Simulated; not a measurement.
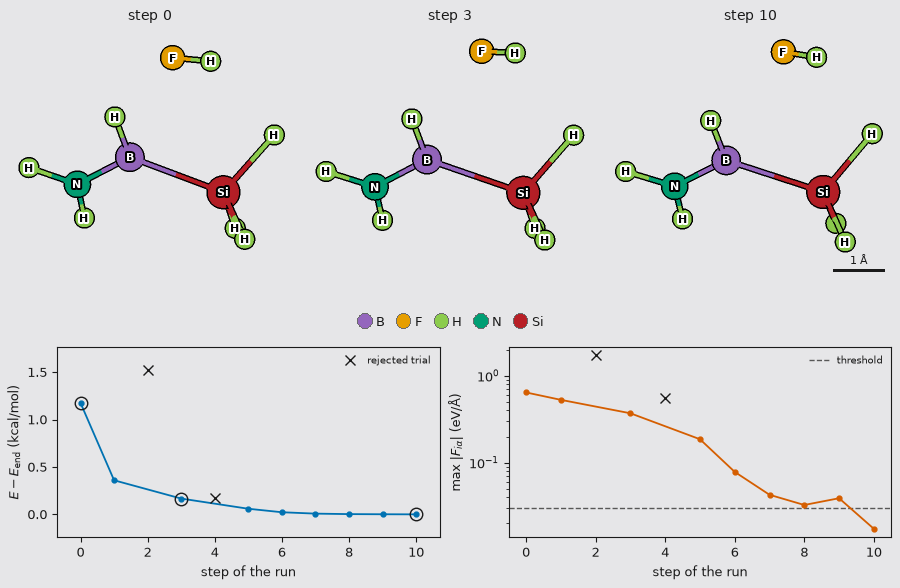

Frames of a relaxation of BSiNH₇F, marked on the history of the run. Style: ball-and-stick. Shown face on.

The run was meant to prepare an end point of a later path (reaction) calculation, from a guessed geometry; whether the relaxed structure still is that end point isn't judged here.

Method: RKS PBE0-D4/6-31G*. Settings: no spin polarisation; force threshold 0.03 eV/Å; at most 50 steps.

> Describe the path.

Over 8 accepted moves (10 points after the start) the energy falls by 1.18 kcal/mol. Largest force component: 0.64 eV/Å at the start, 0.017 eV/Å at the end. The line search rejected the trial steps at points 2, 4 of the run, counted from 0. The largest move after the best rigid fit is that of the F atom, 0.31 Å. By element the largest moves are F 0.31 Å, H 0.16 Å, B 0.12 Å, N 0.07 Å, Si 0.01 Å. Near-neighbour distances that change, for instance: B–Si 1.974 → 2.021 Å, F–H 0.929 → 0.934 Å, H–Si 1.508 → 1.504 Å. From step 0 to 3: the F atom moves most (0.25 Å), energy −1.01 kcal/mol. From step 3 to 10: an H atom moves most (0.12 Å), energy −0.17 kcal/mol.

```
step  E − E(0), kcal/mol  largest force component, eV/Å      note
   0                0.00                         0.6430          
   1               -0.82                         0.5286          
   2                0.35                         1.7150  rejected
   3               -1.01                         0.3703          
   4               -1.00                         0.5586  rejected
   5               -1.12                         0.1862          
   6               -1.15                         0.0784          
   7               -1.17                         0.0427          
   8               -1.17                         0.0326          
   9               -1.17                         0.0390          
  10               -1.18                         0.0173
```

The PBE0-D4/6-31G* relaxation behind this (11 atoms in its input) needed 43 s (wall time) on one thread of Arm Neoverse V1, with a peak memory of 0.15 GiB. The command was `dft run input.yaml --threads 1 --pin off --max-ram 2048MiB --backend cpu --events-out ev --progress --plain --runs-dir out`. The host was shared with other jobs. The program was a development build.
